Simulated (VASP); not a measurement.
# BAs: structure and properties in VASP, part 3 of 7

Aim: relax BAs with r2SCAN + rVV10, compute its properties on that cell and hold them against experiment. The start is a cell from a database of measured crystal structures.

VASP 6.6.1, plane waves and PAW; the level of theory is named at each step.

So far, least gap on mesh and path (eV): step 4 (bands along the symmetry lines (r2SCAN + rVV10)) 1.33. The relaxed cell has a = 4.780 Å (conventional setting).

## 5. Total and projected DOS (r2SCAN + rVV10)

Level of this step: r2SCAN with rVV10; plane waves and PAW (B, As) (VASP).

A density of states needs more k-points than a total energy; ISMEAR = -5 takes tetrahedra, and LORBIT projects the states on the PAW spheres. The mesh is finer than in the run before.

The input, INCAR:

```
SYSTEM = BAs
PREC = Accurate
ENCUT = 420
EDIFF = 1E-06
NELM = 100
ISMEAR = -5
SIGMA = 0.05
LREAL = .FALSE.
ALGO = Normal
METAGGA = R2SCAN
LUSE_VDW = .TRUE.
IVDW_NL = 2
BPARAM = 11.95
CPARAM = 0.0093
LASPH = .TRUE.
NBANDS = 16
LORBIT = 11
LWAVE = .FALSE.
LCHARG = .FALSE.
KPAR = 2
NEDOS = 2001
```

The input, POSCAR:

```
BAs
1.0
    0.0000000000      2.3898420644      2.3898420644
    2.3898420644      0.0000000000      2.3898420644
    2.3898420644      2.3898420644      0.0000000000
B As
1 1
Direct
    0.0000000000      0.0000000000      0.0000000000
    0.2500000000      0.2500000000      0.2500000000
```

The input, KPOINTS:

```
Automatic mesh
0
Gamma
10 10 10
0 0 0
```

The projector-augmented-wave data sets are B and As (PBE family, release 64).

Command:

```
$ mpirun -np 2 vasp_std
```

Log:

```text
[... set-up lines as in an earlier step ...]
 entering main loop
       N       E                     dE             d eps       ncg     rms          rms(c)
Total rVV10 correction in eV:      0.0897774    10.0781823
Total rVV10 correction in eV:      0.0897774    10.0781823
DAV:   1    -0.140810285967E+01   -0.14081E+01   -0.32430E+03  1504   0.383E+02
DAV:   2    -0.232230315528E+02   -0.21815E+02   -0.21126E+02  2032   0.843E+01
DAV:   3    -0.237350182052E+02   -0.51199E+00   -0.51145E+00  1776   0.109E+01
DAV:   4    -0.237357472097E+02   -0.72900E-03   -0.72900E-03  1944   0.498E-01
DAV:   5    -0.237357480811E+02   -0.87147E-06   -0.87142E-06  1824   0.168E-02    0.498E+00
Total rVV10 correction in eV:      0.0982388    10.0781822
Total rVV10 correction in eV:      0.0982388    10.0781822
DAV:   6    -0.221752992635E+02    0.15604E+01   -0.80022E-01  1752   0.336E+00    0.276E+00
Total rVV10 correction in eV:      0.1084093    10.0781822
Total rVV10 correction in eV:      0.1084093    10.0781822
DAV:   7    -0.221399756185E+02    0.35324E-01   -0.15700E-01  1912   0.152E+00    0.975E-01
Total rVV10 correction in eV:      0.1154461    10.0781822
Total rVV10 correction in eV:      0.1154461    10.0781822
DAV:   8    -0.221373346520E+02    0.26410E-02   -0.12821E-02  1856   0.622E-01    0.926E-02
Total rVV10 correction in eV:      0.1159634    10.0781822
Total rVV10 correction in eV:      0.1159634    10.0781822
DAV:   9    -0.221375107892E+02   -0.17614E-03   -0.54424E-04  1760   0.112E-01    0.460E-02
Total rVV10 correction in eV:      0.1161874    10.0781822
Total rVV10 correction in eV:      0.1161874    10.0781822
DAV:  10    -0.221375336979E+02   -0.22909E-04   -0.32446E-05  1824   0.296E-02    0.119E-02
Total rVV10 correction in eV:      0.1162358    10.0781822
Total rVV10 correction in eV:      0.1162358    10.0781822
DAV:  11    -0.221375331957E+02    0.50211E-06   -0.49368E-06  1888   0.123E-02
Total rVV10 correction in eV:      0.1162530    10.0781822
Total rVV10 correction in eV:      0.1162530    10.0781822
Total rVV10 correction in eV:      0.1162531    10.0781822
Total rVV10 correction in eV:      0.1162531    10.0781822
   1 F= -.22137533E+02 E0= -.22137533E+02  d E =0.000000E+00
```

Run time: 18 s. Hardware: 2 MPI ranks of Intel Xeon 6975P-C (Granite Rapids), shared host; peak memory 0.41 GiB; 34 s of CPU time.

OUTCAR, selected parts (step 5):

```text
   k-points           NKPTS =     47   k-points in BZ     NKDIM =     47   number of bands    NBANDS=     16

   NELECT =       8.0000    total number of electrons

 E-fermi :   6.0223

 k-point     1 :       0.0000    0.0000    0.0000
  band No.  band energies     occupation
      1     -10.1469      2.00000
      2       6.0066      2.00000
      3       6.0066      2.00000
      4       6.0066      2.00000
      5       9.4417      0.00000
      6       9.4417      0.00000
      7       9.4417      0.00000
      8      11.1320      0.00000
      9      16.2907      0.00000
    ...

  Total        0.0019304      0.0019304      0.0019304     -0.0000000     -0.0000000      0.0000000
  in kB        0.1132981      0.1132981      0.1132981     -0.0000000     -0.0000000      0.0000000
  external PRESSURE =       0.1132981 kB  Pullay stress =       0.0000000 kB

 POSITION                                       TOTAL-FORCE (eV/Angst)
 -----------------------------------------------------------------------------------
      0.00000      0.00000      0.00000         0.000000      0.000000      0.000000
      1.19492      1.19492      1.19492         0.000000     -0.000000      0.000000
 -----------------------------------------------------------------------------------
    total drift:                                0.000000      0.000000      0.000000

  FREE ENERGIE OF THE ION-ELECTRON SYSTEM (eV)
  ---------------------------------------------------
  free  energy   TOTEN  =       -22.1375331957 eV

  energy  without entropy=      -22.1375331957  energy(sigma->0) =      -22.13753320

[... 6 parts as in an earlier step ...]

[... 10 further parts left out ...]
```

This step gave:

| Quantity | Value |
| --- | --- |
| irreducible k-points | 47 |
| free energy (TOTEN) | -22.14 eV |
| Fermi energy | 6.022 eV |
| pressure | 0.01133 GPa |
| conduction bottom at k | 0.4, 0.4, 0 |
| gap on the k-mesh | 1.336 eV |
| least direct gap on the k-mesh | 3.435 eV |

The density of states has structure finer than the step of the table below, so its rows give means over 2 eV, whole bins alone (the curve runs from -12.0 to 9.33 eV). Peaks (eV: height): total -8.5: 2.00, -4.1: 1.23, 3.9: 1.77, 5.0: 2.48; As p -8.5: 0.421, -5.7: 0.289, -4.1: 0.370, 5.0: 0.442; B p -4.1: 0.267, 3.9: 0.302, 5.0: 0.355, 7.6: 0.248; As d 3.9: 0.158, 5.0: 0.210, 7.2: 0.0943; B s -8.5: 0.530, 3.5: 0.156, 5.0: 0.150.

States under -12.0 eV and over 9.3 eV are left out. Table of density of states by energy, zero at the valence-band top; means over each step; values in states/eV/cell:

```tsv
energy (eV)	total	As p	B p	As d	B s	As s
-10	0.00560	0.00126	4.5e-4	1.9e-5	9.2e-4	2.2e-4
-8	0.670	0.142	0.0393	0.00648	0.155	0.0438
-6	0.548	0.143	0.0837	0.00560	0.0397	0.0272
-4	1.01	0.301	0.217	0.0143	0.0275	0.0183
-2	0.692	0.222	0.179	0.0156	0.00866	0.00610
0	0.0593	0.0190	0.0173	0.00227	4.5e-4	3.4e-4
2	0.282	0.0211	0.0335	0.0259	0.0197	0.0163
4	1.03	0.0952	0.168	0.0900	0.0745	0.0803
6	1.16	0.194	0.199	0.0942	0.0689	0.0457
8	0.855	0.152	0.187	0.0711	0.0419	0.0239
```

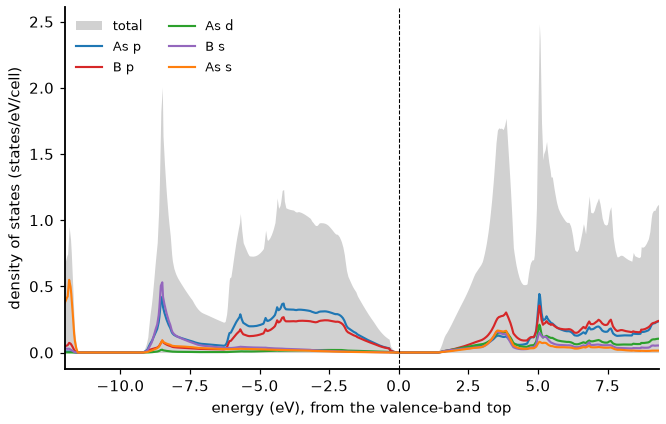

Density of states, plotted against energy.

The gap on this mesh is 1.34 eV. In the top eV of the valence band the largest shares in the PAW spheres are As p 32 % and B p 29 %; in the lowest eV of the conduction band, B p 10 %, As d 9 % and B s 8 %. The rest lies in smaller channels or between the spheres.

## 6. Zone-centre phonons (r2SCAN + rVV10)

Zone-centre modes test whether the atoms sit at a minimum within this cell. IBRION = 6 takes the force constants from differences of forces between displaced cells, so the forces must be tight.

The input, INCAR:

```
SYSTEM = BAs
PREC = Accurate
ENCUT = 420
EDIFF = 1E-08
NELM = 100
ISMEAR = 0
SIGMA = 0.05
LREAL = .FALSE.
ALGO = Normal
METAGGA = R2SCAN
LUSE_VDW = .TRUE.
IVDW_NL = 2
BPARAM = 11.95
CPARAM = 0.0093
LASPH = .TRUE.
NBANDS = 10
LORBIT = 11
LWAVE = .FALSE.
LCHARG = .FALSE.
KPAR = 2
IBRION = 6
NFREE = 2
POTIM = 0.015
ISIF = 2
NSW = 1
```

POSCAR is that of step 5.

The input, KPOINTS:

```
Automatic mesh
0
Gamma
7 7 7
0 0 0
```

Command:

```
$ mpirun -np 2 vasp_std
```

Log:

```text
[... set-up lines as in an earlier step ...]
 entering main loop
       N       E                     dE             d eps       ncg     rms          rms(c)
Total rVV10 correction in eV:      0.0897774    10.0781823
Total rVV10 correction in eV:      0.0897774    10.0781823
DAV:   1    -0.171197716973E+01   -0.17120E+01   -0.34139E+03   400   0.615E+02
[... 3 cycles as in an earlier step ...]
DAV:   5    -0.237303997939E+02   -0.15405E-05   -0.15406E-05   492   0.303E-02    0.498E+00
Total rVV10 correction in eV:      0.0982655    10.0781822
Total rVV10 correction in eV:      0.0982655    10.0781822
[... 1 cycle as in an earlier step ...]
Total rVV10 correction in eV:      0.1084110    10.0781822
Total rVV10 correction in eV:      0.1084110    10.0781822
DAV:   7    -0.221339627374E+02    0.34786E-01   -0.18937E-01   464   0.237E+00    0.961E-01
Total rVV10 correction in eV:      0.1154842    10.0781822
Total rVV10 correction in eV:      0.1154842    10.0781822
[... 1 cycle as in an earlier step ...]
Total rVV10 correction in eV:      0.1159904    10.0781822
Total rVV10 correction in eV:      0.1159904    10.0781822
[... 1 cycle as in an earlier step ...]
Total rVV10 correction in eV:      0.1162867    10.0781822
Total rVV10 correction in eV:      0.1162867    10.0781822
DAV:  10    -0.221311002245E+02   -0.44624E-04   -0.30843E-05   436   0.540E-02    0.162E-02
Total rVV10 correction in eV:      0.1163661    10.0781822
Total rVV10 correction in eV:      0.1163661    10.0781822
DAV:  11    -0.221311006264E+02   -0.40194E-06   -0.51744E-06   478   0.210E-02    0.725E-03
Total rVV10 correction in eV:      0.1163747    10.0781822
Total rVV10 correction in eV:      0.1163747    10.0781822
DAV:  12    -0.221311011764E+02   -0.54995E-06   -0.12881E-07   446   0.271E-03    0.760E-04
Total rVV10 correction in eV:      0.1163722    10.0781822
Total rVV10 correction in eV:      0.1163722    10.0781822
DAV:  13    -0.221311013443E+02   -0.16793E-06   -0.13205E-08   378   0.824E-04    0.820E-04
Total rVV10 correction in eV:      0.1163728    10.0781822
Total rVV10 correction in eV:      0.1163728    10.0781822
DAV:  14    -0.221311013250E+02    0.19289E-07   -0.73346E-10   254   0.246E-04    0.194E-05
Total rVV10 correction in eV:      0.1163728    10.0781822
Total rVV10 correction in eV:      0.1163728    10.0781822
DAV:  15    -0.221311013207E+02    0.42625E-08   -0.41893E-11   236   0.549E-05
Total rVV10 correction in eV:      0.1163728    10.0781822
Total rVV10 correction in eV:      0.1163728    10.0781822
Total rVV10 correction in eV:      0.1163727    10.0781822
Total rVV10 correction in eV:      0.1163727    10.0781822
   1 F= -.22131101E+02 E0= -.22131101E+02  d E =-.283432E-20
 Found     2 degrees of freedom:
 Finite differences POTIM= 0.01500 DOF=   2
 bond charge predicted
       N       E                     dE             d eps       ncg     rms          rms(c)
Total rVV10 correction in eV:      0.1163725    10.0781822
Total rVV10 correction in eV:      0.1163725    10.0781822
DAV:   1    -0.221290004898E+02    0.21008E-02   -0.18010E-01  1290   0.300E+00    0.724E-02
Total rVV10 correction in eV:      0.1163710    10.0781822
Total rVV10 correction in eV:      0.1163710    10.0781822
DAV:   2    -0.221291841533E+02   -0.18366E-03   -0.16136E-03  1602   0.302E-01    0.385E-02
Total rVV10 correction in eV:      0.1163709    10.0781822
Total rVV10 correction in eV:      0.1163709    10.0781822
DAV:   3    -0.221291690987E+02    0.15055E-04   -0.10688E-04  1442   0.660E-02    0.712E-03
Total rVV10 correction in eV:      0.1163707    10.0781822
Total rVV10 correction in eV:      0.1163707    10.0781822
DAV:   4    -0.221291715940E+02   -0.24952E-05   -0.75475E-06  1502   0.212E-02    0.376E-03
Total rVV10 correction in eV:      0.1163704    10.0781822
Total rVV10 correction in eV:      0.1163704    10.0781822
DAV:   5    -0.221291724788E+02   -0.88479E-06   -0.74131E-07  1400   0.821E-03    0.445E-04
Total rVV10 correction in eV:      0.1163704    10.0781822
Total rVV10 correction in eV:      0.1163704    10.0781822
DAV:   6    -0.221291724434E+02    0.35387E-07   -0.10860E-08  1456   0.779E-04    0.212E-04
Total rVV10 correction in eV:      0.1163704    10.0781822
Total rVV10 correction in eV:      0.1163704    10.0781822
DAV:   7    -0.221291724239E+02    0.19519E-07   -0.14406E-09   800   0.293E-04    0.243E-05
Total rVV10 correction in eV:      0.1163704    10.0781822
Total rVV10 correction in eV:      0.1163704    10.0781822
DAV:   8    -0.221291724236E+02    0.30326E-09   -0.10538E-10   752   0.802E-05
Total rVV10 correction in eV:      0.1163704    10.0781822
Total rVV10 correction in eV:      0.1163704    10.0781822
Total rVV10 correction in eV:      0.1163704    10.0781822
Total rVV10 correction in eV:      0.1163704    10.0781822
   2 F= -.22129172E+02 E0= -.22129172E+02  d E =-.101007E-10
[...]
3 F= -.22129172E+02 E0= -.22129172E+02  d E =-.792781E-11
[...]
4 F= -.22129172E+02 E0= -.22129172E+02  d E =-.877419E-11
 Finite differences progress:
  Degree of freedom:   2/  2
  Displacement:        1/  2
  Total:               3/  4
 bond charge predicted
       N       E                     dE             d eps       ncg     rms          rms(c)
Total rVV10 correction in eV:      0.1163833    10.0781823
Total rVV10 correction in eV:      0.1163833    10.0781823
DAV:   1    -0.221273360200E+02    0.18355E-02   -0.28753E-01  1336   0.299E+00    0.148E-01
Total rVV10 correction in eV:      0.1163793    10.0781823
Total rVV10 correction in eV:      0.1163793    10.0781823
DAV:   2    -0.221290713998E+02   -0.17354E-02   -0.64459E-03  1454   0.611E-01    0.872E-02
Total rVV10 correction in eV:      0.1163719    10.0781823
Total rVV10 correction in eV:      0.1163719    10.0781823
DAV:   3    -0.221291651634E+02   -0.93764E-04   -0.92009E-05  1504   0.851E-02    0.177E-02
Total rVV10 correction in eV:      0.1163709    10.0781823
Total rVV10 correction in eV:      0.1163709    10.0781823
DAV:   4    -0.221291717558E+02   -0.65924E-05   -0.57208E-06  1496   0.212E-02    0.278E-03
Total rVV10 correction in eV:      0.1163706    10.0781823
Total rVV10 correction in eV:      0.1163706    10.0781823
DAV:   5    -0.221291715198E+02    0.23597E-06   -0.22297E-07  1500   0.379E-03    0.542E-04
Total rVV10 correction in eV:      0.1163704    10.0781823
Total rVV10 correction in eV:      0.1163704    10.0781823
DAV:   6    -0.221291715054E+02    0.14428E-07   -0.13752E-08  1276   0.970E-04    0.161E-04
Total rVV10 correction in eV:      0.1163704    10.0781823
Total rVV10 correction in eV:      0.1163704    10.0781823
DAV:   7    -0.221291715020E+02    0.33521E-08   -0.13141E-09   786   0.311E-04
Total rVV10 correction in eV:      0.1163704    10.0781823
Total rVV10 correction in eV:      0.1163704    10.0781823
Total rVV10 correction in eV:      0.1163704    10.0781823
Total rVV10 correction in eV:      0.1163704    10.0781823
   5 F= -.22129172E+02 E0= -.22129172E+02  d E =-.996518E-11
 Finite differences progress:
  Degree of freedom:   2/  2
  Displacement:        2/  2
  Total:               4/  4
```

The job ended after 76 s (2 MPI ranks; peak memory 0.44 GiB; 2.5 min of CPU time).

Parts of OUTCAR (step 6):

```text
   NELECT =       8.0000    total number of electrons

 E-fermi :   6.3206

 k-point     1 :       0.0000    0.0000    0.0000
  band No.  band energies     occupation
      1     -10.1454      2.00000
      2       5.8966      2.00000
      3       6.0100      2.00000
      4       6.1210      2.00000
      5       9.3579      0.00000
      6       9.4420      0.00000
      7       9.5290      0.00000
      8      11.1345      0.00000
      9      16.2902      0.00000
    ...

  Total        0.0027584      0.0061211      0.0061211      0.0000000      0.1039363      0.0000000
  in kB        0.1618958      0.3592559      0.3592559      0.0000000      6.1001459      0.0000000
  external PRESSURE =       0.2934692 kB  Pullay stress =       0.0000000 kB

 POSITION                                       TOTAL-FORCE (eV/Angst)
 -----------------------------------------------------------------------------------
      0.00000      0.00000      0.00000        -0.257351     -0.000000     -0.000000
      1.17992      1.19492      1.19492         0.257351      0.000000      0.000000
 -----------------------------------------------------------------------------------
    total drift:                               -0.000067      0.000000      0.000000

  FREE ENERGIE OF THE ION-ELECTRON SYSTEM (eV)
  ---------------------------------------------------
  free  energy   TOTEN  =       -22.1291715020 eV

  energy  without entropy=      -22.1291715020  energy(sigma->0) =      -22.12917150

 Eigenvectors and eigenvalues of the dynamical matrix
 ----------------------------------------------------

   1 f  =   21.065587 THz   132.358989 2PiTHz  702.672360 cm-1    87.120230 meV
             X         Y         Z           dx          dy          dz
      0.000000  0.000000  0.000000     0.000000    0.934816    0.000000
      1.194921  1.194921  1.194921     0.000000   -0.355133    0.000000

   2 f  =   21.065587 THz   132.358989 2PiTHz  702.672360 cm-1    87.120230 meV
             X         Y         Z           dx          dy          dz
      0.000000  0.000000  0.000000     0.934816    0.000000    0.000000
      1.194921  1.194921  1.194921    -0.355133    0.000000    0.000000

   3 f  =   21.065587 THz   132.358989 2PiTHz  702.672360 cm-1    87.120230 meV
             X         Y         Z           dx          dy          dz
      0.000000  0.000000  0.000000     0.000000    0.000000    0.934816
      1.194921  1.194921  1.194921     0.000000    0.000000   -0.355133

   4 f/i=    0.000581 THz     0.003650 2PiTHz    0.019375 cm-1     0.002402 meV
             X         Y         Z           dx          dy          dz
      0.000000  0.000000  0.000000    -0.355133    0.000000    0.000000
      1.194921  1.194921  1.194921    -0.934816    0.000000    0.000000

   5 f/i=    0.000581 THz     0.003650 2PiTHz    0.019375 cm-1     0.002402 meV
             X         Y         Z           dx          dy          dz
      0.000000  0.000000  0.000000     0.000000    0.000000   -0.355133
      1.194921  1.194921  1.194921     0.000000    0.000000   -0.934816

   6 f/i=    0.000581 THz     0.003650 2PiTHz    0.019375 cm-1     0.002402 meV
             X         Y         Z           dx          dy          dz
      0.000000  0.000000  0.000000     0.000000   -0.355133    0.000000
      1.194921  1.194921  1.194921     0.000000   -0.934816    0.000000

 ELASTIC MODULI CONTR FROM IONIC RELAXATION (kBar)
 Direction    XX          YY          ZZ          XY          YZ          ZX
 --------------------------------------------------------------------------------
 XX          -0.0000     -0.0000      0.0000     -0.0000      0.0000     -0.0000
 YY          -0.0000     -0.0000     -0.0000     -0.0000     -0.0000     -0.0000
 ZZ           0.0000     -0.0000     -0.0000      0.0000     -0.0000     -0.0000
 XY          -0.0000     -0.0000      0.0000   -164.2826      0.0000      0.0000
 YZ           0.0000     -0.0000     -0.0000      0.0000   -164.2826      0.0000
 ZX          -0.0000     -0.0000     -0.0000      0.0000      0.0000   -164.2826
 --------------------------------------------------------------------------------

[... 8 parts as in an earlier step ...]

[... 9 further parts left out ...]
```

The last energy, forces, stress and levels in OUTCAR belong to the last displaced cell, not to the cell of POSCAR.

This step gave:

| Quantity | Value |
| --- | --- |
| bands | 10 |
| irreducible k-points | 20 |
| pressure of the cell | 0.01374 GPa |
| largest force of the cell | 0 eV/Å |

Transverse limit, no LO-TO splitting. The modes at Γ (shares of kinetic energy by element, %):

```tsv
mode	frequency (cm⁻¹)	symmetry	B %	As %
1	0.0	acoustic	13	87
2	0.0	acoustic	13	87
3	0.0	acoustic	13	87
4	702.7	T2	87	13
5	702.7	T2	87	13
6	702.7	T2	87	13
```

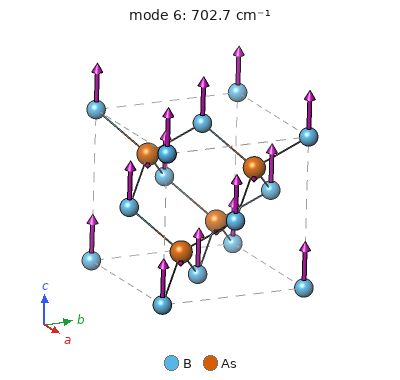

Displacement patterns of mode 6 at Γ; arrows are exaggerated. Bonds to atoms that aren't drawn are left out. Some periodic images of atoms are drawn too.

The three acoustic modes come out at zero, and all others are real. By the characters of their eigenvectors the optical modes sort into (cm⁻¹) Raman active: T2 703; infrared active: T2 703.

[end of part 3 of 7]

[Lines on the potential files, build, host, timing and source positions are cut from VASP's logs without a mark.]

[Logs are printed without paths, hosts, clocks, repeated set-up lines and the standing remarks that a program may print on its own settings, such as how far it seeks lower states.]

[Hosts, paths, dates, database ids (printed as entryN), source tags and the programs' standing remarks are cut or masked in the printed files.]

[A measured line is paired with the nearest computed mode of its activity, which favours agreement.]

[In band tables of VASP the shares of atoms and orbitals are scaled to a sum of 1 inside the atoms' spheres.]
